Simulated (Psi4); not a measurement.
# A workflow on BNH3ClO (SMILES NB(O)Cl)

Aim: a structure relaxation (singlet BNH3ClO, PBE/def2-SVPD), then a single-point energy (doublet BNH3ClO+, UPBE/def2-SVPD), then a geometry optimisation (doublet BNH3ClO+, UPBE/def2-SVPD), then a single-point energy (doublet BNH3ClO−, UPBE/def2-SVPD), then a geometry optimisation (doublet BNH3ClO−, UPBE/def2-SVPD) of BClH3NO. 

The results are computed with Psi4 1.11.

## 1. The structure to begin with

BNH3ClO has 7 atoms, charge 0, and is taken as a singlet. As SMILES, `NB(O)Cl`. Geometry: relaxed at PBE0-D4/def2-TZVP. This is one conformer, not always the lowest. The run starts from this shape.

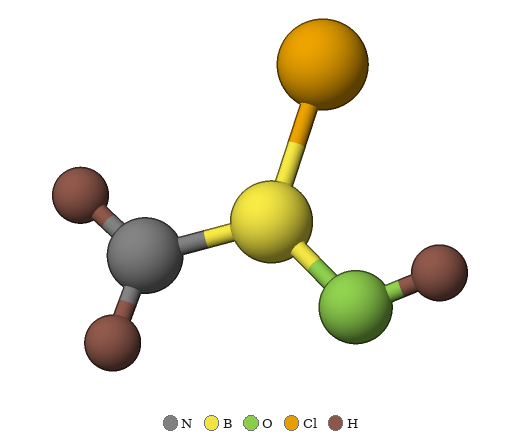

The structure, seen from a chosen angle (nitrogen grey, boron yellow, oxygen green, chlorine amber, hydrogen brown).

## 2. A structure relaxation at PBE/def2-SVPD (density fitting) (run 1)

The input, job.py:

```python
import psi4

psi4.set_memory('1600 MB')
psi4.set_num_threads(1)
psi4.core.set_output_file('run.log', False)

molecule = psi4.geometry("""
N     -0.520100     0.976200    -0.014400
B      0.060900    -0.288100    -0.083300
O      1.097000    -0.622600     0.732400
Cl    -0.570000    -1.477100    -1.260400
H     -1.284200     1.257300    -0.599100
H     -0.194300     1.671700     0.633400
H      1.410800    -1.517400     0.591500
units angstrom
symmetry c1
""")

psi4.set_options(dict(basis='def2-SVPD'))

energy_value = psi4.optimize('PBE', molecule=molecule)
print(f'total energy {energy_value:.8f} hartree = {energy_value * 27.211386:.5f} eV')
print(molecule.to_string(dtype='xyz', units='Angstrom'))
```

On the command line:

```console
$ python job.py
```

run.log:

```text
gradient() will perform analytic gradient computation.

   => Loading Basis Set <=

    Name: DEF2-SVPD
    Role: ORBITAL
    Keyword: BASIS

         ---------------------------------------------------------
                                   SCF
                              RKS Reference
                        1 Threads,   1525 MiB Core
         ---------------------------------------------------------

  ==> Geometry <==

    Molecular point group: c1
    Full point group: C1

    Geometry (in Angstrom), charge = 0, multiplicity = 1:

       Center              X                  Y                   Z               Mass
    ------------   -----------------  -----------------  -----------------  -----------------
         N           -0.405332532299     1.605193648901     0.401400585080    14.003074004430
         B            0.175667467701     0.340893648901     0.332500585080    11.009305360000
         O            1.211767467701     0.006393648901     1.148200585080    15.994914619570
         CL          -0.455232532299    -0.848106351099    -0.844599414920    34.968852682000
         H           -1.169432532299     1.886293648901    -0.183299414920     1.007825032230
         H           -0.079532532299     2.300693648901     1.049200585080     1.007825032230
         H            1.525567467701    -0.888406351099     1.007300585080     1.007825032230

  Running in c1 symmetry.

  Rotational constants: A =      0.31975  B =      0.15568  C =      0.10470 [cm^-1]
  Rotational constants: A =   9585.99553  B =   4667.14634  C =   3138.90400 [MHz]
  Nuclear repulsion =  144.735372081852091

  Charge       = 0
  Multiplicity = 1
  Electrons    = 40
  Nalpha       = 20
  Nbeta        = 20

  ==> Algorithm <==

  SCF Algorithm Type is DF.
  DIIS enabled.
  MOM disabled.
  Fractional occupation disabled.
  Guess Type is SAD.
  Energy threshold   = 1.00e-08
  Density threshold  = 1.00e-08
  Integral threshold = 1.00e-12

  ==> Primary Basis <==

  Basis Set: DEF2-SVPD
    Blend: DEF2-SVPD
    Number of shells: 48
    Number of basis functions: 114
    Number of Cartesian functions: 122
    Spherical Harmonics?: true
    Max angular momentum: 2

  ==> DFT Potential <==

   => LibXC <=

    Version 7.1.2

   => Composite Functional: PBE <=

    PBE GGA Exchange-Correlation Functional

    Deriv               =              1
    GGA                 =           TRUE
    Meta                =          FALSE

    Exchange Hybrid     =          FALSE
    MP2 Hybrid          =          FALSE

   => Exchange Functionals <=

    1.0000     XC_GGA_X_PBE

   => Correlation Functionals <=

    1.0000     XC_GGA_C_PBE

   => LibXC Density Thresholds  <==

    XC_GGA_C_PBE:  1.00E-12
    XC_GGA_X_PBE:  1.00E-15

   => Molecular Quadrature <=

    Radial Scheme          =       TREUTLER
    Pruning Scheme         =           NONE
    Nuclear Scheme         =       TREUTLER

    Blocking Scheme        =         OCTREE
    BS radius alpha        =              1
    Pruning alpha          =              1
    Radial Points          =             75
    Spherical Points       =            302
    Total Points           =         152195
    Total Blocks           =           1215
    Max Points             =            256
    Max Functions          =            113
    Weights Tolerance      =       1.00E-15

   => Loading Basis Set <=

    Name: (DEF2-SVPD AUX)
    Role: JKFIT
    Keyword: DF_BASIS_SCF

  ==> Integral Setup <==

  DFHelper Memory: AOs need 0.044 GiB; user supplied 0.677 GiB.
  SCF_SUBTYPE=INCORE selected. In-core MEM_DF algorithm will be used.
  Using in-core AOs.

  ==> MemDFJK: Density-Fitted J/K Matrices <==

    J tasked:                   Yes
    K tasked:                    No
    wK tasked:                   No
    Memory [MiB]:               693
    Algorithm:                 Core
    Schwarz Cutoff:           1E-12
    Mask sparsity (%):       0.3847
    Fitting Condition:        1E-10

   => Auxiliary Basis Set <=

  Basis Set: (DEF2-SVPD AUX)
    Blend: DEF2-UNIVERSAL-JKFIT
    Number of shells: 131
    Number of basis functions: 411
    Number of Cartesian functions: 490
    Spherical Harmonics?: true
    Max angular momentum: 4

  Cached 100.0% of DFT collocation blocks in 0.441 [GiB].

  Minimum eigenvalue in the overlap matrix is 7.4047611921E-05.
  Reciprocal condition number of the overlap matrix is 8.5394450737E-06.
    Using symmetric orthogonalization.

  ==> Pre-Iterations <==

  SCF Guess: Superposition of Atomic Densities via on-the-fly atomic UHF (no occupation information).

   -------------------------
    Irrep   Nso     Nmo
   -------------------------
     A        114     114
   -------------------------
    Total     114     114
   -------------------------

  ==> Iterations <==

                           Total Energy        Delta E     RMS |[F,P]|

[... 1 line left out ...]
   @DF-RKS iter   1:  -615.88987535432159    1.08941e-01   9.32037e-03 DIIS/ADIIS
[... 2 lines left out ...]
   @DF-RKS iter   4:  -616.35204072007821   -1.50407e-02   1.62809e-03 DIIS/ADIIS
[... 2 lines left out ...]
   @DF-RKS iter   7:  -616.36911685055020   -1.46436e-04   4.53386e-05 DIIS
[... 2 lines left out ...]
   @DF-RKS iter  10:  -616.36913139470073   -1.80100e-08   3.61542e-07 DIIS
[... 2 lines left out ...]
   @DF-RKS iter  13:  -616.36913139569117   -1.93268e-12   1.91665e-09 DIIS
[... 35 lines left out ...]
  @DF-RKS Final Energy:  -616.36913139569117
[... 5 lines left out ...]
    Two-Electron Energy =                 423.2173789241074928
[... 2 lines left out ...]
    VV10 Nonlocal Energy =                  0.0000000000000000
[... 16 lines left out ...]
 Dipole Y            :         -3.0928018            3.5389770            0.4461752
[... 128 lines left out ...]
	                                 ==> Convergence Check <==
[... 8 lines left out ...]
	  Convergence Criteria     1.00e-06 *    3.00e-04 *             o    1.20e-03 *             o~
[... 145 lines left out ...]
   @DF-RKS iter   0:  -616.33367992002036   -6.16334e+02   6.67536e-04
[... 2 lines left out ...]
   @DF-RKS iter   3:  -616.36990678774521   -1.24274e-03   5.27308e-05 DIIS
[... 2 lines left out ...]
   @DF-RKS iter   6:  -616.36992472565680   -1.77186e-07   1.46441e-06 DIIS
[... 2 lines left out ...]
   @DF-RKS iter   9:  -616.36992473787075   -3.97904e-12   1.25911e-08 DIIS
[... 8 lines left out ...]
    Final Occupation by Irrep:
[... 10 lines left out ...]
    One-Electron Energy =               -1133.0553017228310182
[... 2 lines left out ...]
    Empirical Dispersion Energy =           0.0000000000000000
[... 16 lines left out ...]
 Dipole X            :         -0.5361524            0.5275052           -0.0086472
[... 46 lines left out ...]
    Weights Tolerance      =       1.00E-15
[... 58 lines left out ...]
	   Step    Total Energy     Delta E     Max Force     RMS Force      Max Disp      RMS Disp
[... 97 lines left out ...]
                           Total Energy        Delta E     RMS |[F,P]|
[... 3 lines left out ...]
   @DF-RKS iter   2:  -616.36992911379104    1.62618e-06   2.06916e-05 DIIS
[... 2 lines left out ...]
   @DF-RKS iter   5:  -616.36993159890790   -4.61421e-09   3.44667e-07 DIIS
[... 2 lines left out ...]
   @DF-RKS iter   8:  -616.36993159963754   -3.63798e-12   3.08212e-09 DIIS
[... 13 lines left out ...]
  @DF-RKS Final Energy:  -616.36993159963754
[... 5 lines left out ...]
    Two-Electron Energy =                 421.8178057619132915
[... 2 lines left out ...]
    VV10 Nonlocal Energy =                  0.0000000000000000
[... 16 lines left out ...]
 Dipole Y            :         -3.1180888            3.5769983            0.4589095
[... 97 lines left out ...]
	                                 ==> Convergence Check <==
[... 8 lines left out ...]
	  Convergence Criteria     1.00e-06 *    3.00e-04 *             o    1.20e-03 *             o
[... 97 lines left out ...]
   @DF-RKS iter   0:  -616.37011721573072   -6.16370e+02   3.99683e-05
[... 2 lines left out ...]
   @DF-RKS iter   3:  -616.36993259050791   -9.89424e-07   1.62462e-06 DIIS
[... 2 lines left out ...]
   @DF-RKS iter   6:  -616.36993260368558   -1.57343e-10   5.59130e-08 DIIS
[... 2 lines left out ...]
  Energy and wave function converged.
[... 38 lines left out ...]
    Nuclear Repulsion Energy =            143.3039673113501067
[... 2 lines left out ...]
    DFT Exchange-Correlation Energy =     -48.5515740835564031
[... 2 lines left out ...]
    Total Energy =                       -616.3699326037058199
[... 1 line left out ...]
Computation Completed

Properties will be evaluated at   0.000000,   0.000000,   0.000000 [a0]

Properties computed using the SCF density matrix

 Multipole Moments:

 ------------------------------------------------------------------------------------
     Multipole            Electronic (a.u.)      Nuclear  (a.u.)        Total (a.u.)
 ------------------------------------------------------------------------------------

 L = 1.  Multiply by 2.5417464519 to convert [e a0] to [Debye]
 Dipole X            :         -0.5340680            0.5226735           -0.0113945
 Dipole Y            :         -3.1147053            3.5761146            0.4614092
 Dipole Z            :         -2.0264284            2.2411271            0.2146988
 Magnitude           :                                                    0.5090421

 ------------------------------------------------------------------------------------

	total time  =          6 seconds =       0.10 minutes

         ------------------------------------------------------------
                                   SCF GRAD
         ------------------------------------------------------------

  ==> Geometry <==

    Molecular point group: c1
    Full point group: C1

    Geometry (in Angstrom), charge = 0, multiplicity = 1:

       Center              X                  Y                   Z               Mass
    ------------   -----------------  -----------------  -----------------  -----------------
         N           -0.408012681868     1.619446291032     0.405890673593    14.003074004430
         B            0.178517967086     0.345103185708     0.337547247314    11.009305360000
         O            1.223142539262     0.007028078552     1.159222591070    15.994914619570
         CL          -0.460415582910    -0.856460433338    -0.853676085764    34.968852682000
         H           -1.181641030956     1.906743015285    -0.184837583608     1.007825032230
         H           -0.079973995188     2.325626882014     1.060872767519     1.007825032230
         H            1.543625460664    -0.898008787156     1.019659993074     1.007825032230

  Nuclear repulsion =  143.303967311350107

   => Molecular Quadrature <=

    Radial Scheme          =       TREUTLER
    Pruning Scheme         =           NONE
    Nuclear Scheme         =       TREUTLER

    Blocking Scheme        =         OCTREE
    BS radius alpha        =              1
    Pruning alpha          =              1
    Radial Points          =             75
    Spherical Points       =            302
    Total Points           =         152226
    Total Blocks           =           1213
    Max Points             =            256
    Max Functions          =            113
    Weights Tolerance      =       1.00E-15

  -Total Gradient:
     Atom            X                  Y                   Z
    ------   -----------------  -----------------  -----------------
       1        0.000019501230     0.000032977366     0.000022493315
       2       -0.000071776890    -0.000083789628    -0.000064241798
       3       -0.000003868411     0.000086104037     0.000024153076
       4       -0.000019209897     0.000029615444    -0.000015464320
       5       -0.000009061563     0.000012293676    -0.000005241750
       6       -0.000011071564    -0.000006900516    -0.000015173000
       7       -0.000006473429     0.000009995280    -0.000003572515

	total time  =          2 seconds =       0.03 minutes

    			-----------------------------------------

    			 OPTKING 3.0: for geometry optimizations

    			        with contributions from

    			-----------------------------------------

	                            ===> Fragment 1 <==

	 Z (Atomic Numbers)          Masses                          Geom
	       7.000000            14.003074         -0.77103222  3.06030996  0.76702221
	       5.000000            11.009305          0.33735007  0.65215051  0.63787185
	       8.000000            15.994915          2.31140441  0.01328114  2.19061322
	      17.000000            34.968853         -0.87005936 -1.61847566 -1.61321400
	       1.000000             1.007825         -2.23297793  3.60322209 -0.34929241
	       1.000000             1.007825         -0.15112895  4.39479788  2.00475898
	       1.000000             1.007825          2.91702936 -1.69699067  1.92687813

	 - Coordinate -           - BOHR/RAD -       - ANG/DEG -
	 R(1,2)           =         2.654133           1.404507
	 R(1,5)           =         1.917863           1.014889
	 R(1,6)           =         1.922792           1.017498
[... 15 lines of this table left out ...]
	 D(4,2,3,7)       =        -0.000141          -0.008079

	        --- Internal Coordinate Step in ANG or DEG, aJ/ANG or AJ/DEG ---
	-------------------------------------------------------------------------------
	           Coordinate      Previous         Force          Change          New
	           ----------      --------        ------          ------        ------
	               R(1,2)       1.40451        0.00011       -0.00002       1.40449
	               R(1,5)       1.01489        0.00005        0.00000       1.01489
	               R(1,6)       1.01750        0.00013        0.00001       1.01751
[... 15 lines of this table left out ...]
	           D(4,2,3,7)      -0.00808        0.00000        0.02009       0.01201
	-------------------------------------------------------------------------------

	                                 ==> Convergence Check <==

	Measures of convergence in internal coordinates in au.

	Criteria marked as inactive (o), active & met (*), and active & unmet ( ).

	----------------------------------------------------------------------------------------------
	   Step    Total Energy     Delta E     Max Force     RMS Force      Max Disp      RMS Disp
	----------------------------------------------------------------------------------------------
	  Convergence Criteria     1.00e-06 *    3.00e-04 *             o    1.20e-03 *             o
	----------------------------------------------------------------------------------------------
	     4    -616.36993260   -1.00e-06      1.27e-04 *    3.85e-05 o    6.45e-04 *    3.18e-04 o  ~
	----------------------------------------------------------------------------------------------

Next Geometry in Ang
	Fragment 1 (Ang)

	    N  -0.4080035061   1.6195745950   0.4058734188
	    B   0.1789551143   0.3454476132   0.3375830324
	    O   1.2233547307   0.0067798609   1.1592724189
	   Cl  -0.4602360845  -0.8564081408  -0.8533576492
	    H  -1.1817438919   1.9065267251  -0.1848765629
	    H  -0.0803443371   2.3259717596   1.0608350453
	    H   1.5432606507  -0.8984141809   1.0193498999

    Final optimized geometry and variables:
    Molecular point group: c1
    Full point group: C1

    Geometry (in Angstrom), charge = 0, multiplicity = 1:

    N           -0.408012681868     1.619446291032     0.405890673593
    B            0.178517967086     0.345103185708     0.337547247314
    O            1.223142539262     0.007028078552     1.159222591070
    CL          -0.460415582910    -0.856460433338    -0.853676085764
    H           -1.181641030956     1.906743015285    -0.184837583608
    H           -0.079973995188     2.325626882014     1.060872767519
    H            1.543625460664    -0.898008787156     1.019659993074

[set-up sections that repeat, and orbital energies of the middle runs, are left out above]
```

On the terminal:

```text
Some dependencies such as QCElemental have not yet finished migration to pydantic v2. If issues are encountered please downgrade pydantic or upgrade QCElemental as appropriate
	Unable to completely converge to displaced geometry.
	RMS(dx):  8.200e-07 	Max(dx):  1.707e-06 	RMS(dq):  1.812e-06
	Previous geometry is closer to target in internal coordinates, so using that one.

	Best geometry has RMS(Delta(q)) = 1.64e-06

	Previous geometry is closer to target in internal coordinates, so using that one.

	Best geometry has RMS(Delta(q)) = 9.83e-07

	Previous geometry is closer to target in internal coordinates, so using that one.

	Best geometry has RMS(Delta(q)) = 1.92e-08

	Previous geometry is closer to target in internal coordinates, so using that one.

	Best geometry has RMS(Delta(q)) = 4.43e-08

Optimizer: Optimization complete!
total energy -616.36993260 hartree = -16772.28015 eV
7
0 1 BClH3NO
N                    -0.408012681868     1.619446291032     0.405890673593
B                     0.178517967086     0.345103185708     0.337547247314
O                     1.223142539262     0.007028078552     1.159222591070
Cl                   -0.460415582910    -0.856460433338    -0.853676085764
H                    -1.181641030956     1.906743015285    -0.184837583608
H                    -0.079973995188     2.325626882014     1.060872767519
H                     1.543625460664    -0.898008787156     1.019659993074
```

Wall time 41 s (1 thread of Intel Xeon Platinum 8259CL at 2.50GHz (Skylake/Cascade Lake), shared host); peak memory 0.75 GiB.

Steps, from the record of the run:

```tsv
step	energy from the first frame kept (eV)	largest force (eV/Å)
0	0.0000	0.6060
1	-0.0216	0.0696
2	-0.0218	0.0299
3	-0.0218	0.0066
```

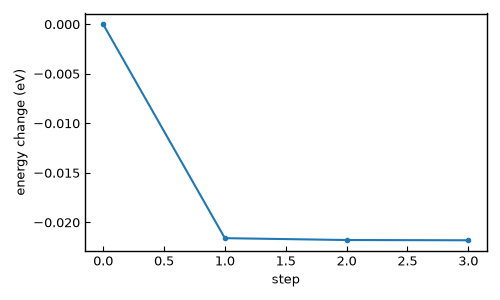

Energy along the run.

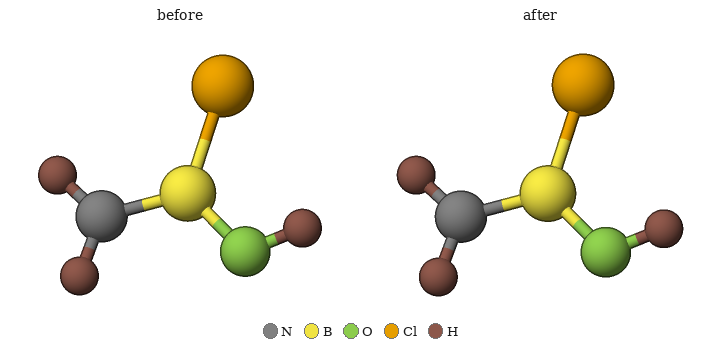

Before and after, at one scale.

After the run. Bond lengths: N1–B2 1.405 Å, B2–O3 1.371 Å, B2–Cl4 1.809 Å, N1–H5 1.015 Å, N1–H6 1.017 Å, O3–H7 0.970 Å. Angles: N1–B2–O3 120.8°, N1–B2–Cl4 119.2°, O3–B2–Cl4 120.0°, B2–N1–H5 123.2°, B2–N1–H6 121.8°, B2–O3–H7 113.3°, H5–N1–H6 115.1°.

## 3. The doublet cation: a single-point energy at UPBE/def2-SVPD (density fitting) (run 2)

The input, calc.dat:

```
memory 1600 MB

molecule system {
  1 2
  N
  B 1 R2
  O 2 R3 1 A3
  Cl 2 R4 3 A4 1 D4
  H 1 R5 2 A5 3 D5
  H 1 R6 5 A6 2 D6
  H 3 R7 2 A7 1 D7

  R2 = 1.404506
  R3 = 1.371381
  A3 = 120.8388
  R4 = 1.808592
  A4 = 119.99706
  D4 = 179.97982
  R5 = 1.014889
  A5 = 123.15156
  D5 = 179.98863
  R6 = 1.017498
  A6 = 115.08564
  D6 = 179.99772
  R7 = 0.970194
  A7 = 113.29082
  D7 = -179.9879
  units angstrom
  symmetry c1
}

set basis def2-SVPD
set reference uks

e_tot, wfn = energy('pbe', return_wfn=True)
```

On the command line:

```console
$ psi4 -i calc.dat -o calc.out -n 1
```

calc.out, shortened:

```text
[...]
  Running in c1 symmetry.
[...]
  Nuclear repulsion =  143.303988841465753
[...]
  Multiplicity = 2
[...]
  Nalpha       = 20
  Nbeta        = 19
[...]
    Number of basis functions: 114
[...]
   @DF-UKS iter   1:  -615.44653134586883    5.08344e-01   9.32274e-03 ADIIS/DIIS
[...]
   @DF-UKS iter  14:  -615.99385066518562   -1.43746e-07   4.10249e-07 DIIS
[...]
   @S^2 Observed:                7.547321199E-01
[...]
  @DF-UKS Final Energy:  -615.99385066518562
   => Energetics <=
    Nuclear Repulsion Energy =            143.3039888414657526
    One-Electron Energy =               -1122.6785707924334474
    Two-Electron Energy =                 411.6057226760455592
    DFT Exchange-Correlation Energy =     -48.2249913902635114
    Empirical Dispersion Energy =           0.0000000000000000
    VV10 Nonlocal Energy =                  0.0000000000000000
    Total Energy =                       -615.9938506651856187
[...]
```

It took 17 s on 1 thread of Intel Xeon Platinum 8259CL at 2.50GHz (Skylake/Cascade Lake), shared host; peak memory 0.7 GiB.

(Continued in part 2 of 3.)
